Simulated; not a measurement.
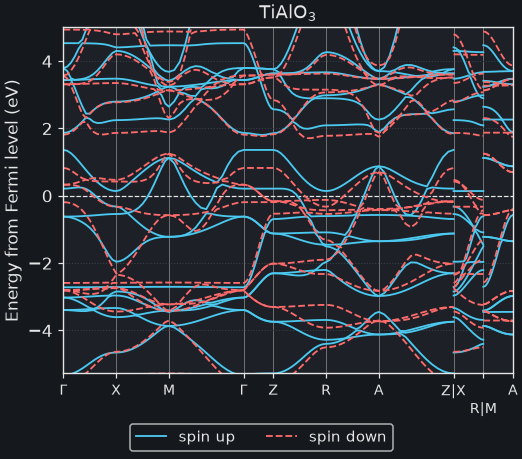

Band structure of TiAlO3, space group P4/mmm (No. 123), 5 atoms in the cell. DFT PBE, scalar-relativistic, plane waves, PAW, spin-polarised, 10×10×6 k mesh, Gaussian smearing of 0.1 eV. Energies are counted from the Fermi level.

A metal: 1 spin-up and 3 spin-down bands cross the Fermi level along this path. Bands cross the Fermi level on Γ–X, X–M, M–Γ, Γ–Z, Z–R, R–A, A–Z and X–R, and not on M–A. At X the nearest levels lie 0.32 eV below and 0.14 eV above the Fermi level.

The structure is an invented one, so it need not be a known or stable phase.

Time and hardware: the run behind this (2 SCF iterations) needed 83 s of wall time on one thread of Intel Xeon Platinum 8488C (Sapphire Rapids). Shared host; development build.
